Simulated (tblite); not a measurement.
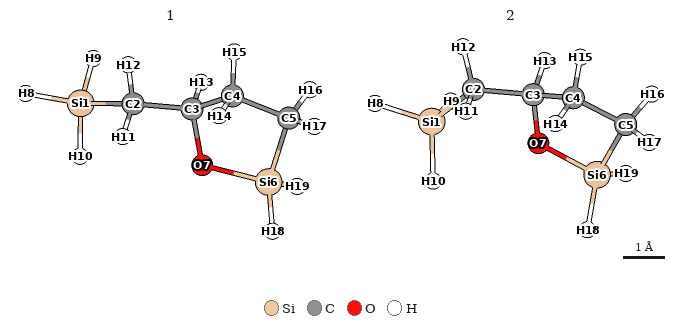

Two geometries of C₄H₁₂OSi₂, drawn at one scale. One is the start of a relaxation, the other its converged end. Style: ball-and-stick. Shown from a free direction.

These are results of GFN2-xTB geometry optimisation, gas phase in tblite, not measurements. 

Which of the two is the end point?

Structure 2 is the relaxed one. The energy falls by 0.231 eV in 144 geometry steps. The largest move after the best rigid fit is that of H9, 1.17 Å. Largest moves by element: H 1.17 Å, O 0.59 Å, Si 0.52 Å, C 0.37 Å. Some distances before and after: Si1–O7 3.375 → 2.678 Å, Si6–O7 1.691 → 1.632 Å, C3–O7 1.459 → 1.423 Å, Si1–C2 1.875 → 1.906 Å. Among the angles between lasting bonds that change: Si1–C2–C3 115.9° → 107.1°, Si1–C2–H12 106.8° → 112.6°, C3–O7–Si6 110.8° → 115.3°. Among other motions, torsion angles change about C2–C3 by about 40°. Cost: 1.9 s on 1 thread of Arm Neoverse N1, with other jobs on the host.
